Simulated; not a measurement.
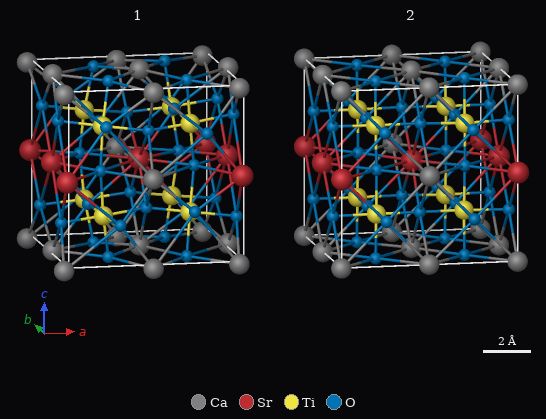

Two geometries of a crystal of Ca$_{5}$Sr$_{3}$Ti$_{8}$O$_{24}$ (a generated structure, set up in P1), drawn at one scale. One is the start of a relaxation, the other its converged end. A ball-and-stick model of the cell of the calculation, seen slightly off an axis.

All numbers below come from DFT, PBEsol, PAW, plane waves. Settings: plane-wave cutoff 420 eV; k-point mesh 1 × 1 × 1; mesh shifted by (0.25, 0.25, 0.25); no spin polarisation; cell relaxed at fixed shape; force threshold 0.03 eV/Å; at most 80 steps.

Q: Which geometry has the lower energy?

A: Structure 1 is the relaxed one. The largest moves relative to the cell, 0.44 Å, are those of O atoms. By element the largest moves are O 0.44 Å, Ca 0.22 Å, Sr 0.15 Å, Ti 0.09 Å. Cell: a = b = c 7.721 → 7.682 Å (−0.5 %). Volume −1.5 %. Some distances before and after: Ca–O 2.697 → 3.247 Å, Ca–O 2.741 → 3.233 Å, Ca–O 2.769 → 3.243 Å, O–Sr 2.725 → 3.191 Å. Bond angles that change, for instance: Ti–O–Ti 179.1° → 155.7°, Ti–O–Ti 177.2° → 154.1°, Ti–O–Ti 179.8° → 156.8°. The space group stays P1 (No. 1). Over 12 geometry steps the energy falls by 41.4 meV per atom. Largest force component: 1.5 eV/Å at the start, 0.0028 eV/Å at the end. Pressure: 0.15 GPa at the start and 0.00 GPa at the end. The run took 43 s on 7 threads of Arm Neoverse-V2, peak memory 1 GiB.
